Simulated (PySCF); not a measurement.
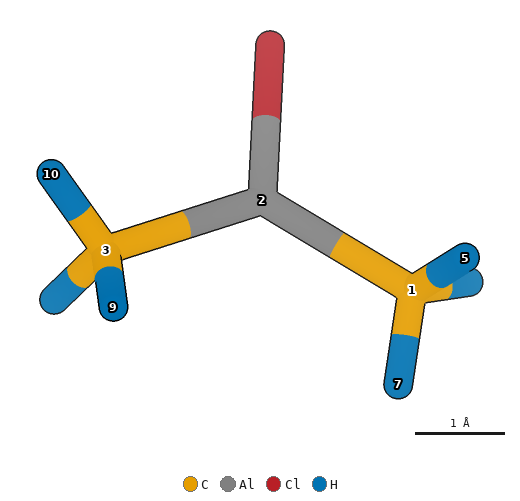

**Figure 1.** The structure as given in the input (stick view, seen at a tilt; atoms are numbered from 1 in the order of the input). Sticks mark near contacts. Bond lengths as drawn: Al–C 1.99 Å, Al–Cl 2.04 Å and C–H 1.09 to 1.10 Å.

## Geometry relaxation of C$_{2}$H$_{6}$AlCl

- system: C$_{2}$H$_{6}$AlCl
- method: PBE0-D3(BJ)/def2-SVPD geometry optimisation, gas phase (PySCF 2.14.0)

## Input
```
{"job": {"xc": "PBE0", "basis": "def2-SVPD", "d3": "d3bj", "grid": 2, "kind": "geom"}, "charge": 0, "multiplicity": 1}
C     -1.313536     0.884738    -0.830426
Al     0.312023     0.500046     0.257352
C      1.045303    -1.320085     0.608894
Cl     1.293360     2.092725     1.068285
H     -1.061821     1.147693    -1.862915
H     -1.868579     1.737628    -0.425488
H     -2.003005     0.039672    -0.884137
H      0.672852    -1.740063     1.548627
H      0.786383    -2.036838    -0.173394
H      2.137020    -1.305517     0.693202
```

The first line tells a small driver script what to run in PySCF; the rest is the geometry in Å.

Run as:
```bash
OMP_NUM_THREADS=1 python <driver script> task.json out
```

## What the program printed
```
step   0  E = -781.91023402  max force = 0.035067
step   1  E = -781.91392433  max force = 0.003544
step   2  E = -781.91431773  max force = 0.002766
step   3  E = -781.91453324  max force = 0.001894
step   4  E = -781.91457552  max force = 0.000586
step   5  E = -781.91457905  max force = 0.000231
optimisation converged
```

## Trajectory as extended XYZ (Å, eV, eV/Å), 6 frames, from step=0 to step=5
```
10
Properties=species:S:1:pos:R:3:forces:R:3 step=0 energy=-21276.86121
C    -1.3135    0.8847   -0.8304    0.5742  -0.0431   0.4749
Al    0.3120    0.5000    0.2574   -1.1178  -1.8032  -0.9203
C     1.0453   -1.3201    0.6089   -0.1445   0.7156  -0.1296
Cl    1.2934    2.0927    1.0683    0.8049   1.2962   0.6724
H    -1.0618    1.1477   -1.8629    0.1565   0.0586  -0.2379
H    -1.8686    1.7376   -0.4255   -0.0676   0.1802   0.1098
H    -2.0030    0.0397   -0.8841   -0.1368  -0.3012   0.0263
H     0.6728   -1.7401    1.5486   -0.1507  -0.0197   0.2564
H     0.7864   -2.0368   -0.1734   -0.1316  -0.1489  -0.2680
H     2.1370   -1.3055    0.6932    0.2134   0.0656   0.0159
10
Properties=species:S:1:pos:R:3:forces:R:3 step=1 energy=-21276.96163
C    -1.5840    0.7644   -0.2611   -0.0077  -0.0418  -0.1822
Al    0.2684    0.4310    0.2263    0.0846   0.1394   0.0602
C     1.3174   -1.1952    0.0377   -0.0965  -0.1280   0.1038
Cl    1.2998    2.0978    1.0896   -0.0239  -0.0439  -0.0111
H    -1.5603    1.1204   -1.3090   -0.0902  -0.0078   0.0309
H    -2.0696    1.5578    0.3257    0.0823  -0.0085   0.0406
H    -2.2335   -0.1254   -0.2492    0.0666  -0.0010   0.0064
H     1.1303   -1.7820    0.9576    0.0586  -0.0515  -0.0638
H     1.0269   -1.8407   -0.8066   -0.0410   0.0577   0.0168
H     2.4034   -1.0281   -0.0100   -0.0328   0.0854  -0.0016
10
Properties=species:S:1:pos:R:3:forces:R:3 step=2 energy=-21276.97233
C    -1.5673    0.7542   -0.2694    0.0089   0.0500  -0.1423
Al    0.2831    0.4543    0.2382    0.0281   0.0520   0.0220
C     1.2975   -1.1900    0.0425   -0.0208  -0.0735   0.1329
Cl    1.3134    2.1177    1.1052   -0.0302  -0.0521  -0.0172
H    -1.5647    1.1073   -1.3175   -0.0571   0.0012   0.0241
H    -2.0575    1.5394    0.3235    0.0096   0.0038   0.0296
H    -2.1949   -0.1497   -0.2480    0.0371  -0.0233   0.0284
H     1.1192   -1.7934    0.9520    0.0425  -0.0266  -0.0394
H     0.9873   -1.8147   -0.8089   -0.0277   0.0431  -0.0229
H     2.3826   -1.0250   -0.0167    0.0097   0.0255  -0.0153
10
Properties=species:S:1:pos:R:3:forces:R:3 step=3 energy=-21276.97820
C    -1.5584    0.7559   -0.2829    0.0348   0.0751  -0.0670
Al    0.2897    0.4649    0.2441   -0.0170  -0.0227  -0.0080
C     1.2884   -1.1916    0.0541    0.0119  -0.0010   0.0974
Cl    1.3176    2.1214    1.1173   -0.0086  -0.0145   0.0001
H    -1.5855    1.1069   -1.3297   -0.0145   0.0010   0.0108
H    -2.0480    1.5330    0.3219   -0.0191  -0.0084   0.0135
H    -2.1657   -0.1607   -0.2443   -0.0043  -0.0269   0.0262
H     1.1250   -1.8179    0.9488    0.0128  -0.0031  -0.0120
H     0.9635   -1.7906   -0.8098   -0.0053   0.0084  -0.0378
H     2.3723   -1.0213   -0.0185    0.0091  -0.0078  -0.0233
10
Properties=species:S:1:pos:R:3:forces:R:3 step=4 energy=-21276.97935
C    -1.5571    0.7617   -0.2908    0.0220   0.0301  -0.0179
Al    0.2885    0.4631    0.2446   -0.0171  -0.0265  -0.0087
C     1.2885   -1.1947    0.0613    0.0030   0.0119   0.0291
Cl    1.3149    2.1155    1.1232    0.0050   0.0086   0.0119
H    -1.5976    1.1131   -1.3361    0.0014  -0.0012   0.0021
H    -2.0453    1.5339    0.3220   -0.0122  -0.0075   0.0048
H    -2.1589   -0.1590   -0.2429   -0.0095  -0.0070   0.0078
H     1.1337   -1.8315    0.9491   -0.0002   0.0018  -0.0016
H     0.9608   -1.7827   -0.8100    0.0047  -0.0036  -0.0141
H     2.3714   -1.0192   -0.0194    0.0031  -0.0067  -0.0134
10
Properties=species:S:1:pos:R:3:forces:R:3 step=5 energy=-21276.97945
C    -1.5574    0.7644   -0.2927    0.0070   0.0055  -0.0032
Al    0.2869    0.4606    0.2447   -0.0077  -0.0119  -0.0028
C     1.2895   -1.1958    0.0626   -0.0020   0.0052   0.0002
Cl    1.3128    2.1115    1.1277    0.0038   0.0067   0.0113
H    -1.5989    1.1170   -1.3374    0.0023  -0.0003   0.0001
H    -2.0458    1.5347    0.3224   -0.0032  -0.0031   0.0007
H    -2.1601   -0.1562   -0.2444   -0.0033   0.0010  -0.0009
H     1.1371   -1.8342    0.9495   -0.0002   0.0007   0.0005
H     0.9626   -1.7830   -0.8101    0.0027  -0.0027  -0.0014
H     2.3721   -1.0190   -0.0211    0.0006  -0.0012  -0.0044
```

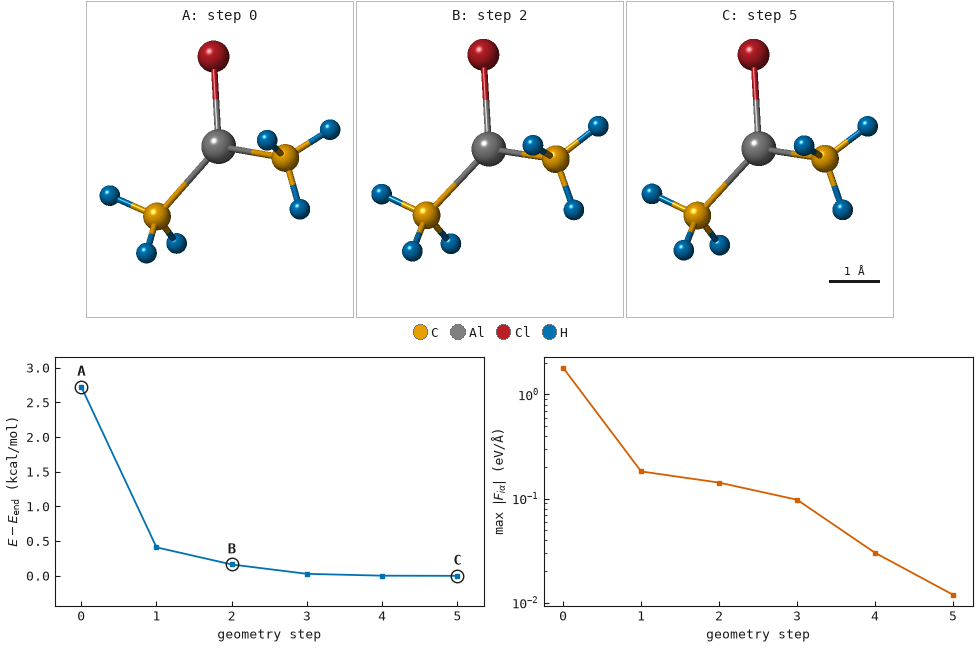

**Figure 2.** Frames of the relaxation (ball-and-stick view, seen at a tilt) above the curves, on which the letters mark them (steps are counted from 0).

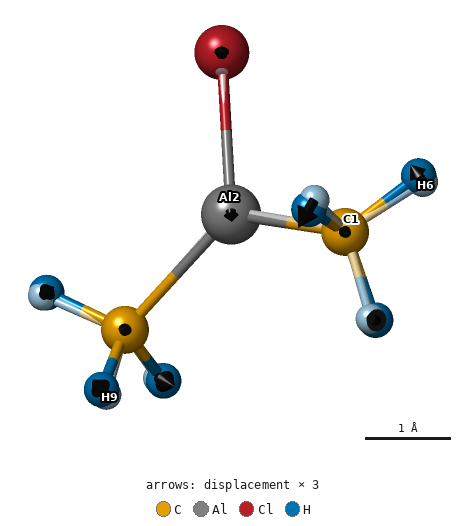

**Figure 3.** Start (faint) and end (solid) with the displacements as black arrows, magnified 3 times (ball-and-stick view, seen at a tilt). The two geometries are laid on each other by the best rigid fit. Over 5 geometry steps the energy falls by 2.73 kcal/mol. Largest force component: 1.8 eV/Å at the start, 0.012 eV/Å at the end. H5 moves most after the best rigid fit: 0.13 Å. By element the largest moves are H 0.13 Å, Cl 0.05 Å, Al 0.05 Å, C 0.04 Å. Distances before and after: Al2–Cl4 2.039 → 2.135 Å, Al2–C3 1.994 → 1.945 Å, C1–H5 1.095 → 1.103 Å, C1–H6 1.095 → 1.100 Å. (Atoms are counted from 1 in the order of the input.)

## Results in brief

- outcome: converged
- total energy: −781.914579 hartree
- dipole moment: 2.33 D
- point group: C2
- hardware: 1 CPU thread, shared host
- wall time: 39 s
- peak memory: 0.59 GiB

Hardware: one thread of Arm Neoverse V2. The machine was shared with other jobs.
